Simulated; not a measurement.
Abstraction of Br: C3H7Br + GeH2(CH3) → C3H7 + GeH2(CH3)Br

Species: C3H7Br `CC(C)Br`, singlet; GeH2(CH3), doublet; C3H7 (methylethyl) `C[CH]C`, doublet; GeH2(CH3)Br, singlet. A radical takes Br: the energy is the difference in strength between the C–Br bond broken and the Ge–Br bond made.

Shapes, held fixed at every level: PBE0-D4/def2-TZVP. Programs: an electronic-structure code. The zero-point and thermal change to 298 K, harmonic and unscaled (PBE0-D4/def2-TZVP), is -5.3 kJ/mol.

| level | kind | ΔH(298 K) (kJ/mol) | less CCSD(T)/def2-TZVPP | core time (sum over the molecules) |
| --- | --- | --- | --- | --- |
| HF/def2-TZVPP | Hartree–Fock | -104.5 | -39.7 | – |
| r2SCAN-D4/def2-TZVPP | meta-GGA | -80.2 | -15.4 | 57 s |
| B3LYP-D4/def2-TZVPP | global hybrid | -73.7 | -8.9 | 46 s |
| BHLYP-D4/def2-TZVPP | global hybrid | -84.8 | -20.0 | 34 s |
| PBE0-D4/def2-TZVPP | global hybrid | -73.1 | -8.3 | 33 s |
| wB97M-V/def2-TZVPP | range-separated hybrid | -66.5 | -1.7 | 2 min |
| CCSD/def2-TZVPP | coupled cluster or CI | -70.7 | -5.9 | – |
| CCSD(T)/def2-TZVPP | coupled cluster or CI | -64.8 | 0.0 | 33 min |

The highest level, CCSD(T)/def2-TZVPP, gives ΔH(298 K) = -64.8 kJ/mol; the levels span -104.5 to -64.8. The column of differences is taken from that level and isn't an error. No measured value is set beside it here. Open shells run unrestricted. Relativity is left out for Br, Ge. Outer-core shells of Br, Ge are correlated in most correlated rows, in sets that cover them unevenly. Core time is wall time times threads, on shared x86 and Arm servers, and rough.

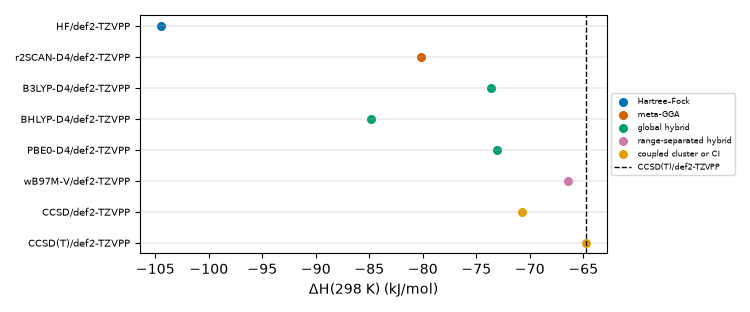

The values of the table, level by level.

Cost: 28 timed runs behind this (inputs of 7 to 11 atoms) took 2.3 s to 6.4 min of wall time each (median 5.1 s), on 2 to 4 threads of Arm Neoverse V1 or Arm Neoverse V2 (where recorded). Of these: PBE0-D4/def2-TZVPP single point (4 runs), 2.3 to 3.3 s each; CCSD(T)/def2-TZVPP single point (4 runs), 68 s to 6.4 min each. Each time covers all that its run computed. Some hosts were shared, so the times are rough. The program was a development build.
